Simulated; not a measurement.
# HfC/BP/TaC: conductance against the thickness of the layer

How fast does the current through HfC/BP/TaC fall with each added layer? The lower electrode is HfC rock salt(111), the upper one TaC rock salt(111); the barrier is BP zinc blende(111) (whole bilayers). In the first transport cell, after relaxation, the nearest pair of electrode and barrier is C–P at 2.42 Å, at a slant, at the lower face and C–B at 2.90 Å, at a slant, too long for a bond, at the upper one. A gap without bonds adds to the barrier. All share a net of side 3.217 Å, which strains the lower electrode by -2.2 %, the upper one by +1.6 % and the barrier by +0.0 %, against typed lattice constants near PBE's. The first steps treat the bulk electrodes alone.

Main program and level: unnamed code; PBE DFT, plane waves, PAW files, in the first sound run; inputs show where later runs differ.

The structure was built from a prototype and need not be the compound's stable phase.

## (1) The starting structure

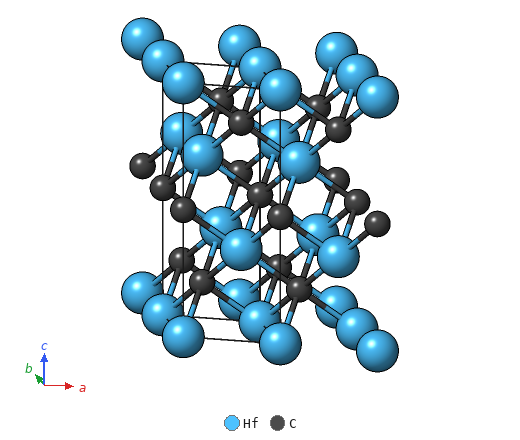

Start, viewed slightly off an axis; hafnium blue, carbon dark grey. 2×2×1 cells are drawn. Bonds to atoms that aren't drawn are left out. Some periodic images of atoms are drawn too.

## (2) The strained electrode, electrode HfC rock salt(111)

The electrode is held to the junction's net and relaxed along the normal; its spacing is used for the ideal lead layers.

Input file input.yaml:

```yaml
crystal:
  lattice:
    - [3.217, 0.0, 0.0]
    - [-1.6085, 2.786003724, 0.0]
    - [0.0, 0.0, 8.1758556821]
  atoms:
    - { symbol: Hf, position: [0.0, 0.0, 0.0] }
    - { symbol: C, position: [0.3333333333, 0.6666666667, 0.1666666667] }
    - { symbol: Hf, position: [0.6666666667, 0.3333333333, 0.3333333333] }
    - { symbol: C, position: [0.0, 0.0, 0.5] }
    - { symbol: Hf, position: [0.3333333333, 0.6666666667, 0.6666666667] }
    - { symbol: C, position: [0.6666666667, 0.3333333333, 0.8333333333] }
kpoints:
  mp_grid: { grid: [12, 12, 4] }
scf:
  occupations: { method: fermi_dirac, width: 0.1 }
  max_iter: 150
hamiltonian:
  xc: pbe
relax:
  f_tol: 0.01
  max_steps: 40
  cell: { fix: [a, b, angles] }
```

The run is started by

```console
dft run input.yaml --threads 4 --pin off --max-ram 10240MiB --backend cpu --events-out ev --progress --plain --runs-dir out
```

Numbers of over 12 decimals in the logs are rounded to 6 here.

What it wrote:

```text
Engine: dft, x86_64-unknown-linux-gnu
Pseudopotentials: kind: paw
Pseudopotential: Hf, paw, valence charge 26, recommended cutoff 420 eV (normal), Hf.paw
Pseudopotential: C, paw, valence charge 4, recommended cutoff 420 eV (normal), C.paw
Functional definition: PBE
  parameter kappa = 0.804
  parameter beta = 0.066725
  exchange = pbe_x(kappa = kappa, mu = beta*pi^2/3)
  correlation = pbe_c(beta = beta)
Crystal: 6 atoms, lattice volume = 73.277 Å³
Basis set: ecut = 420 eV, 1455 PW (Γ), exchange–correlation on 48×48×120 points (8 copies of the dense FFT grid, shifted against one another)
Bands: 54, of which v1, the nominal top of the filled ones, is band 45 counted from 1 (44 counted from 0)
Symmetry: 36 space group operations
Space group: R-3m (ITA 166), of the structure as read, at distance tolerance 4.2e-5 Å
k-points: 69 of 576
Non-local potential: Hf, projectors of the file, l = 0: 3, l = 1: 2, l = 2: 2, l = 3: 3
Non-local potential: C, projectors of the file, l = 0: 2, l = 1: 2, l = 2: 1
PAW form: soft (Blöchl's): semilocal exchange-correlation on the pseudo side does not see the compensation charge
PAW one-centre angular grid: Hf, 590 points (default); XC on 64 Gauss nodes
PAW one-centre angular grid: C, 110 points (default); XC on 64 Gauss nodes
Initial density: superposition of atomic densities (neutral atoms: chi_scale 0, normalization atom), corrected by the library's trained network
Initial wavefunctions: pseudopotential atomic-orbital guess
Functional: x = pbe(κ = 0.804, μ = 0.219515), c = pbe(β = 0.066725)
SCF iter   1: F=—  HF=-47922.316003 eV  |F-HF|=—  |Δ(HF+E_count)|=         —  Δρ=1.45e-3  dr2=1.33e-3  ethr=1.77e-3  ⟨swp⟩=4.9  Hψ=11060  notcnv=0  defer=5
preconditioner: auto → Kerker (q_TF=auto, 2.823 Å⁻¹)  [metal: Δε(μ)=0.016 eV  Ē_g=17.456 eV  σ=0.100 eV  W_gap=0.04  n_scr=36 (ndim 8)  ℏωp=39.8 eV  f_vac=0.000  D(μ)=0.76/eV (n_scr^D=2)]
SCF iter   2: F=—  HF=-47922.315683 eV  |F-HF|=—  |Δ(HF+E_count)|=   3.20e-4  Δρ=7.29e-4  dr2=2.19e-4  ethr=1.48e-6  ⟨swp⟩=2.2  Hψ=7275  notcnv=0  defer=22
SCF iter   3: F=—  HF=-47922.315716 eV  |F-HF|=—  |Δ(HF+E_count)|=   3.32e-5  Δρ=2.79e-4  dr2=3.24e-5  ethr=2.43e-7  ⟨swp⟩=2.1  Hψ=5986  notcnv=0  defer=22
SCF iter   4: F=—  HF=-47922.315719 eV  |F-HF|=—  |Δ(HF+E_count)|=   2.36e-6  Δρ=1.02e-4  dr2=6.85e-6  ethr=3.60e-8  ⟨swp⟩=2.3  Hψ=6884  notcnv=0  defer=22
SCF iter   5: F=—  HF=-47922.315713 eV  |F-HF|=—  |Δ(HF+E_count)|=   5.56e-6  Δρ=3.98e-5  dr2=6.75e-7  ethr=7.61e-9  ⟨swp⟩=2.1  Hψ=6714  notcnv=0  defer=22
SCF iter   6: F=-47922.315713 eV  HF=-47922.315713 eV  |F-HF|=2.00e-9  |Δ(HF+E_count)|=   1.52e-7  Δρ=8.46e-6  dr2=2.72e-8  ethr=1.11e-10  ⟨swp⟩=5.0  Hψ=19058  notcnv=0
SCF 1 converged in 6 iterations: F = -47922.315713 eV  dr2 = 2.72e-8
  greatest PAW one-centre occupation: 0.998 electrons in one spin orbital (limit 2), on the Hf atom at site 4 (counted from 0), in its partial waves of l = 0
relax step   1: F+E_penalty+E_count = -47922.31571344 eV  Δ(F+E_penalty+E_count) = +0.000e0 eV  max|allowed force component| = 2.505e-26 eV/Å  Δτ_max = 0.0000 Å  P = +7.342 GPa  Ω = 73.277 Å³  fix = [a, b, alpha, beta, gamma]  reactions: a +11.870, b +11.870 GPa  (6 SCF iters, dr2 threshold 1.00e-7 eV, accepted)
Crystal: 6 atoms, lattice volume = 72.681 Å³
Initial density: handed on by an earlier stage of this run
Initial wavefunctions: those handed on with the density
iter 1 solved again at ethr=2.15e-6 eV; its pass at ethr=3.10e-3 eV (dr2=1.93e-3 eV) is discarded
SCF iter   1: F=—  HF=-47922.315631 eV  |F-HF|=—  |Δ(HF+E_count)|=         —  Δρ=1.47e-3  dr2=1.78e-3  ethr=2.15e-6  ⟨swp⟩=2.0  Hψ=16074  notcnv=0
preconditioner: auto → Kerker (q_TF=auto, 2.827 Å⁻¹)  [metal: Δε(μ)=0.062 eV  Ē_g=17.469 eV  σ=0.100 eV  W_gap=0.15  n_scr=36 (ndim 8)  ℏωp=39.9 eV  f_vac=0.000  D(μ)=0.75/eV (n_scr^D=2)]
SCF iter   2: F=—  HF=-47922.315260 eV  |F-HF|=—  |Δ(HF+E_count)|=   3.71e-4  Δρ=5.23e-4  dr2=1.85e-4  ethr=1.98e-6  ⟨swp⟩=2.0  Hψ=4993  notcnv=0
SCF iter   3: F=—  HF=-47922.315230 eV  |F-HF|=—  |Δ(HF+E_count)|=   2.99e-5  Δρ=1.75e-4  dr2=1.38e-5  ethr=2.05e-7  ⟨swp⟩=2.0  Hψ=6001  notcnv=0
SCF iter   4: F=—  HF=-47922.315226 eV  |F-HF|=—  |Δ(HF+E_count)|=   4.23e-6  Δρ=1.20e-4  dr2=8.35e-6  ethr=1.53e-8  ⟨swp⟩=2.0  Hψ=6806  notcnv=0
SCF iter   5: F=-47922.315225 eV  HF=-47922.315225 eV  |F-HF|=1.71e-7  |Δ(HF+E_count)|=   4.62e-7  Δρ=2.23e-5  dr2=4.11e-7  ethr=6.67e-10  ⟨swp⟩=4.1  Hψ=15222  notcnv=0
SCF 2 converged in 5 iterations: F = -47922.315225 eV  dr2 = 4.11e-7
relax step   2: F+E_penalty+E_count = -47922.31522508 eV  Δ(F+E_penalty+E_count) = +4.884e-4 eV  max|allowed force component| = 4.423e-26 eV/Å  Δτ_max = 0.0000 Å  P = +9.530 GPa  Ω = 72.681 Å³  energy of the carried Pulay correction = +9.539e-4 eV  fix = [a, b, alpha, beta, gamma]  (5 SCF iters, dr2 threshold 6.00e-7 eV, rejected (line search))
Crystal: 6 atoms, lattice volume = 73.035 Å³
iter 1 solved again at ethr=7.57e-7 eV; its pass at ethr=3.10e-3 eV (dr2=6.81e-4 eV) is discarded
SCF iter   1: F=—  HF=-47922.317540 eV  |F-HF|=—  |Δ(HF+E_count)|=         —  Δρ=8.67e-4  dr2=6.27e-4  ethr=7.57e-7  ⟨swp⟩=2.0  Hψ=16138  notcnv=0
preconditioner: auto → Kerker (q_TF=auto, 2.825 Å⁻¹)  [metal: Δε(μ)=0.081 eV  Ē_g=17.469 eV  σ=0.100 eV  W_gap=0.19  n_scr=36 (ndim 8)  ℏωp=39.8 eV  f_vac=0.000  D(μ)=0.76/eV (n_scr^D=2)]
SCF iter   2: F=—  HF=-47922.317409 eV  |F-HF|=—  |Δ(HF+E_count)|=   1.32e-4  Δρ=3.02e-4  dr2=6.13e-5  ethr=6.97e-7  ⟨swp⟩=2.0  Hψ=4994  notcnv=0
SCF iter   3: F=—  HF=-47922.317405 eV  |F-HF|=—  |Δ(HF+E_count)|=   3.97e-6  Δρ=1.01e-4  dr2=4.49e-6  ethr=6.81e-8  ⟨swp⟩=2.0  Hψ=6000  notcnv=0
SCF iter   4: F=—  HF=-47922.317403 eV  |F-HF|=—  |Δ(HF+E_count)|=   1.53e-6  Δρ=7.08e-5  dr2=2.81e-6  ethr=4.99e-9  ⟨swp⟩=2.0  Hψ=6823  notcnv=0
SCF iter   5: F=—  HF=-47922.317403 eV  |F-HF|=—  |Δ(HF+E_count)|=   7.90e-8  Δρ=1.19e-5  dr2=1.21e-7  ethr=3.12e-9  ⟨swp⟩=2.0  Hψ=4312  notcnv=0
SCF iter   6: F=—  HF=-47922.317403 eV  |F-HF|=—  |Δ(HF+E_count)|=   4.33e-8  Δρ=4.98e-6  dr2=1.75e-8  ethr=1.35e-10  ⟨swp⟩=2.0  Hψ=6847  notcnv=0
SCF iter   7: F=—  HF=-47922.317403 eV  |F-HF|=—  |Δ(HF+E_count)|=   4.49e-9  Δρ=1.04e-6  dr2=6.49e-10  ethr=1.94e-11  ⟨swp⟩=2.0  Hψ=6832  notcnv=0
SCF iter   8: F=-47922.317403 eV  HF=-47922.317403 eV  |F-HF|=1.46e-11  |Δ(HF+E_count)|=  1.31e-10  Δρ=2.12e-7  dr2=1.62e-11  ethr=1.00e-12  ⟨swp⟩=3.6  Hψ=17955  notcnv=0
SCF 3 converged in 8 iterations: F = -47922.317403 eV  dr2 = 1.62e-11
relax step   3: F+E_penalty+E_count = -47922.31740300 eV  Δ(F+E_penalty+E_count) = -1.690e-3 eV  max|allowed force component| = 4.663e-29 eV/Å  Δτ_max = 0.0000 Å  P = +8.221 GPa  Ω = 73.035 Å³  energy of the carried Pulay correction = +3.864e-4 eV  fix = [a, b, alpha, beta, gamma]  reactions: a +12.338, b +12.338 GPa  (8 SCF iters, accepted)
Initial wavefunctions: pseudopotential atomic-orbital guess (no wavefunctions were taken with the density)
iter 1 solved again at ethr=5.80e-9 eV; its pass at ethr=3.10e-3 eV (dr2=5.22e-6 eV) is discarded
SCF iter   1: F=—  HF=-47922.317043 eV  |F-HF|=—  |Δ(HF+E_count)|=         —  Δρ=1.34e-5  dr2=1.94e-8  ethr=5.80e-9  ⟨swp⟩=4.6  Hψ=25641  notcnv=0
preconditioner: auto → Kerker (q_TF=auto, 2.825 Å⁻¹)  [metal: Δε(μ)=0.080 eV  Ē_g=17.464 eV  σ=0.100 eV  W_gap=0.19  n_scr=36 (ndim 8)  ℏωp=39.8 eV  f_vac=0.000  D(μ)=0.76/eV (n_scr^D=2)]
SCF iter   2: F=—  HF=-47922.317045 eV  |F-HF|=—  |Δ(HF+E_count)|=   2.46e-6  Δρ=7.56e-6  dr2=8.44e-9  ethr=2.16e-11  ⟨swp⟩=3.4  Hψ=8470  notcnv=0
SCF iter   3: F=—  HF=-47922.317045 eV  |F-HF|=—  |Δ(HF+E_count)|=   1.01e-8  Δρ=4.46e-6  dr2=2.35e-9  ethr=9.38e-12  ⟨swp⟩=2.0  Hψ=6044  notcnv=0
SCF iter   4: F=—  HF=-47922.317045 eV  |F-HF|=—  |Δ(HF+E_count)|=   5.84e-9  Δρ=1.46e-6  dr2=2.63e-10  ethr=2.61e-12  ⟨swp⟩=2.5  Hψ=6161  notcnv=0
SCF iter   5: F=-47922.317045 eV  HF=-47922.317045 eV  |F-HF|=2.18e-11  |Δ(HF+E_count)|=  6.48e-10  Δρ=2.75e-7  dr2=1.07e-11  ethr=1.00e-12  ⟨swp⟩=5.3  Hψ=17697  notcnv=0
SCF 4 converged in 5 iterations: F = -47922.317045 eV  dr2 = 1.07e-11
relax step   4: F+E_penalty+E_count = -47922.31704531 eV  Δ(F+E_penalty+E_count) = +3.577e-4 eV  max|allowed force component| = 1.568e-28 eV/Å  Δτ_max = 0.0000 Å  P = +8.216 GPa  Ω = 73.035 Å³  fix = [a, b, alpha, beta, gamma]  reactions: a +12.335, b +12.335 GPa  stress off target by 2.29e-2 GPa on what of the cell is left free  SCF on the basis re-selected at this cell (its energy is not comparable with the rows above)  (5 SCF iters)
basis re-selected at this cell: Δ(F+E_penalty+E_count) = +3.577e-4 eV, ΔP = -0.005 GPa vs the last step (what re-selecting the basis moved, of the pressure what is left beyond the Pulay correction that the steps carried, after the strain that the cell walked since its last selection, with what the two solves' SCF thresholds leave and, on support functions, any second-order correction that the steps lacked; it is no m [...]
SCF converged after 5 iterations
Free energy (F): -47922.317045 eV
Harris-Foulkes:  -47922.317045 eV  (|F-HF|=2.18e-11)
Internal energy: -47922.290589 eV  (E = F + TS)
E sigma→0 (E₀):  -47922.303817 eV
Entropy (-TS):   -0.026456 eV (-4.409 meV/atom)
Fermi energy:    20.847911 eV
--- Per-component energies (eV) ---
  E_band       = 405.766110
  E_kinetic    = 1541.849973
  E_local      = -14702.635637  (includes V_loc(G=0)·N_el)
  E_nonlocal   = -3649.658842
  E_hartree    = 6977.763704
  E_xc         = -1049.356312
  E_vxc        = -984.285617  (∫ρ·V_xc dr)
  E_paw        = -21081.895086  (= ΣΔE_a)
  E_vpaw       = 4244.968573  (= ΣTr[D̂ρ^β])
  E_aug_tail   = 0.000016  (compensation charges beyond the density's cutoff)
  E_ewald      = -15958.358405
  E_smearing   = -0.026456  (= −TS)
  E_closure    = -0.000000  (closes the sum)
  Σ components = -47922.317045   (vs F -47922.317045, Δ=0.00e0)
--- Forces (eV/Å), atoms counted from 1 ---
  atom   1  Hf     0.00000000     0.00000000     0.00000000
  atom   2  C      0.00000000     0.00000000     0.00000000
  atom   3  Hf     0.00000000    -0.00000000    -0.00000000
  atom   4  C      0.00000000     0.00000000     0.00000000
  atom   5  Hf     0.00000000     0.00000000     0.00000000
  atom   6  C      0.00000000    -0.00000000    -0.00000000
  max |Σ_I F_I| component: 3.97e-28 eV/Å
--- Stress (GPa, compression-positive) ---
       12.335485       0.000000       0.000000
        0.000000      12.335485      -0.000000
        0.000000      -0.000000      -0.022879
  P = ⅓ Tr σ = 8.2160 GPa (82.160 kbar)
--- Relaxed structure (3 steps of the walk, 2 accepted, 1 SCFs on fresh bases) ---
  F+E_penalty+E_count = -47922.31704531 eV   max|allowed force component| = 1.568e-28 eV/Å   (the final SCF, on the basis selected at the relaxed cell)
  cell:  # Å, volume = 73.0348 Å³
    - [3.217000, 0, 0]
    - [-1.608500, 2.786004, 0]
    - [0, 0, 8.148870]
  atoms:
    - { symbol: Hf, position: [0, 0, 0] }
    - { symbol: C, position: [0.333333, 0.666667, 0.166667] }
    - { symbol: Hf, position: [0.666667, 0.333333, 0.333333] }
    - { symbol: C, position: [0, 0, 0.500000] }
    - { symbol: Hf, position: [0.333333, 0.666667, 0.666667] }
    - { symbol: C, position: [0.666667, 0.333333, 0.833333] }
```

The job ended after 8 s (4 threads of Intel Xeon 6975P-C (Granite Rapids), shared host; peak memory 0.61 GiB).

Step by step:

| step | energy less that of the first step (eV) | largest force component (eV/Å) | pressure (GPa) | volume (Å³) |
| --- | --- | --- | --- | --- |
| 1 | 0.0000 | 0.0000 | 7.34 | 73.28 |
| 2 | 0.0005 | 0.0000 | 9.53 | 72.68 |
| 3 | -0.0017 | 0.0000 | 8.22 | 73.03 |
| 4* | -0.0013 | 0.0000 | 8.22 | 73.03 |

Relaxation steps marked * repeat the geometry before them on a plane-wave basis chosen anew for their cell, so energy and pressure can jump there. Relaxation step 2 was tried and not accepted.

Forces are held to the 36 operations that the run works with; a distortion that breaks them can't arise in this run.

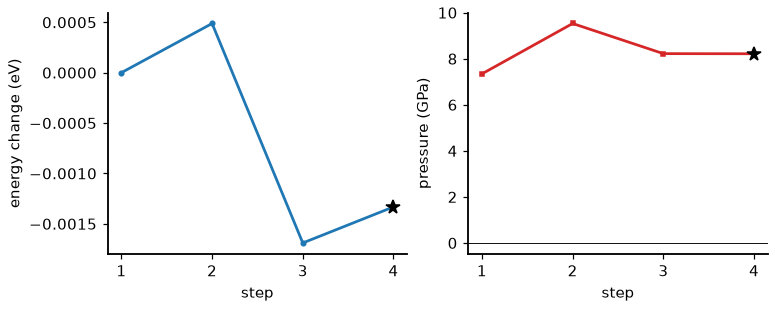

Energy and pressure along the relaxation. Stars mark steps on a basis chosen anew.

```
conventional cell, symmetrised  before  after  change
                         a (Å)   3.217  3.217  +0.0 %
                         b (Å)   3.217  3.217  +0.0 %
                         c (Å)   8.176  8.149  -0.3 %
              volume (Å³/atom)   12.21  12.17  -0.3 %
```

The relaxed structure:

```xyz
6
Lattice="3.2170 0.0000 0.0000 -1.6085 2.7860 0.0000 0.0000 0.0000 8.1489" Properties=species:S:1:pos:R:3 pbc="T T T"
Hf    0.0000    0.0000    0.0000
C     0.0000    1.8573    1.3581
Hf    1.6085    0.9287    2.7163
C     0.0000    0.0000    4.0744
Hf    0.0000    1.8573    5.4326
C     1.6085    0.9287    6.7907
```

This step gave:

```yaml
free_energy: -47922.3170 eV
fermi_energy: 20.85 eV
pressure: 8.216 GPa
```

(Continued in part 2 of 7.)

[Logs are printed without paths, hosts, clocks, repeated set-up lines and the standing remarks that a program may print on its own settings, such as how far it seeks lower states.]

[Hosts, paths, dates, database ids (printed as entryN), source tags and the programs' standing remarks are cut or masked in the printed files.]
